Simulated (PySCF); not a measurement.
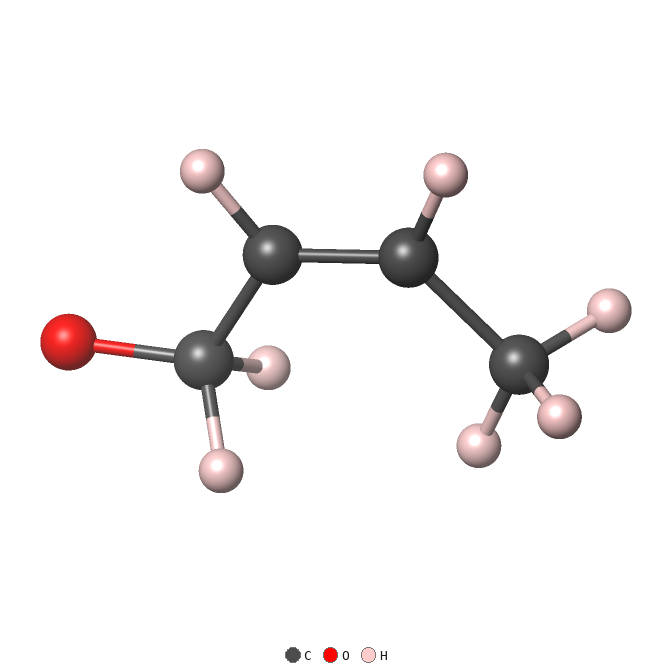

State: neutral, doublet. The geometry was computed by an optimisation with GFN2-xTB. No frequency run is at hand to confirm it as a minimum. Method: UKS B3LYP, pcH-1 on C H O, non-relativistic (PySCF 2.14.0).

Predict the main results.

The species is C4H7O (`C/C=C\C[O]`).
- ⟨S²⟩ of the determinant: 0.754
- isotropic g value: 2.01726

The run warned: orbitally degenerate or nearly so: second-order g, spin-orbit hyperfine and D do not apply.

Cost: the PySCF run behind this (12 atoms in its input) took 28 s (wall time) on one thread of AMD EPYC 7R43, with a peak memory of 0.67 GiB. The host was shared with other jobs, which can slow a run.
